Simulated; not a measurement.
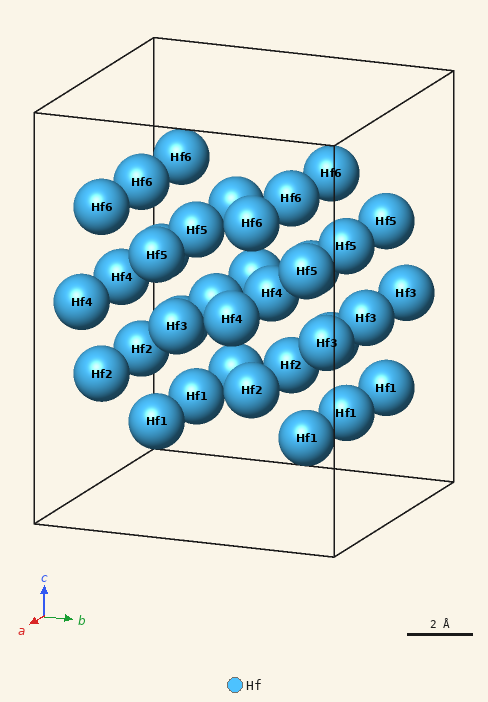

*The input geometry (spheres-only view of the 3 × 2 repeat of the cell, with the vacuum cut short, seen slightly off an axis; atoms are numbered from 1 in the order of the input).*

# Run report: Hf, single-point calculation (part 1 of 3)

- system: Hf (slab, 6 atoms in the cell)
- method: DFT, r2SCAN, plane waves, PAW, spin-polarised

Some settings of this run were made unusual or wrong on purpose. Figures and captions count atoms from 1; the log counts them from 0 in places.

Input file
```yaml
crystal:
  lattice:
    - [3.1981101318, 0.0, 0.0]
    - [0.0, 5.0492964268, 0.0]
    - [0.0, 0.0, 28.2329]
  atoms:
    - { symbol: Hf, position: [0.75, 0.75, 0.3896172341] }
    - { symbol: Hf, position: [0.25, 0.25, 0.4203161995] }
    - { symbol: Hf, position: [0.25, 0.75, 0.4836801601] }
    - { symbol: Hf, position: [0.75, 0.25, 0.516319836] }
    - { symbol: Hf, position: [0.75, 0.75, 0.5796838069] }
    - { symbol: Hf, position: [0.25, 0.25, 0.6103827659] }
kpoints:
  mp_grid: { grid: [10, 7, 1] }
scf:
  occupations: { method: fermi_dirac, width: 0.1 }
  max_iter: 50
hamiltonian:
  xc: r2scan
  pseudopotentials: { kind: paw }
output:
  forces: true
  stress: true
  eigenvalues: true
efield:
  axis: 3
  amplitude: 0
  dipole_correction: true
magnetization:
  spin_polarized: true
  initial_magnetization: 1
```

Hardware: 2 threads of Intel Xeon (Sapphire Rapids), 64 GiB of memory available, shared host.

Command:
```bash
dft run input.yaml --threads 2 --pin off --max-ram 4096MiB --backend cpu --events-out ev --progress --plain --runs-dir out
```

Log
```
Engine: dft, x86_64-unknown-linux-gnu
Pseudopotentials: kind: paw
Pseudopotential: Hf, paw, valence charge 26, recommended cutoff 500 eV (meta_gga), Hf.paw
Functional definition: r2SCAN
  parameter k0 = 0.174
  parameter k1 = 0.065
  parameter a1 = 4.9479
  exchange = r2scan_x(k0 = k0, k1 = k1, a1 = a1)
  correlation = r2scan_c
Crystal: 6 atoms, lattice volume = 455.911 Å³
Basis set: ecut = 500 eV, 11555 PW (Γ), exchange–correlation on 96×160×864 points (64 copies of the dense FFT grid, shifted against one another)
Bands: 95, of which v1, the nominal top of the filled ones, is band 78 counted from 1 (77 counted from 0)
Symmetry: 4 space group operations
k-points: 24 of 70
Non-local potential: Hf, projectors of the file, l = 0: 3, l = 1: 2, l = 2: 2, l = 3: 3
PAW form: soft (Blöchl's): semilocal exchange-correlation on the pseudo side does not see the compensation charge
PAW frozen core: Hf, regenerated for the run's functional (the file was generated under x = pbe(κ = 0.804, μ = 0.2195149727645171), c = pbe(β = 0.06672455060314922))
PAW one-centre angular grid: Hf, 974 points (default); XC on 160 Gauss nodes
Initial density: superposition of atomic densities (neutral atoms: chi_scale 0, normalization atom)
Starting moments: Σ|m| = 1 μB on 6 of 6 sites
Initial wavefunctions: pseudopotential atomic-orbital guess
Functional: x = r2scan, c = r2scan; τ floored in thin density (d = 2e-4 eV/Å³)
```

Time and hardware: the run behind this (6 atoms in its input) took 5.9 min of wall time on 2 threads of Intel Xeon Platinum 8488C (Sapphire Rapids). The machine was shared, so the time is rough. The program was a development build.
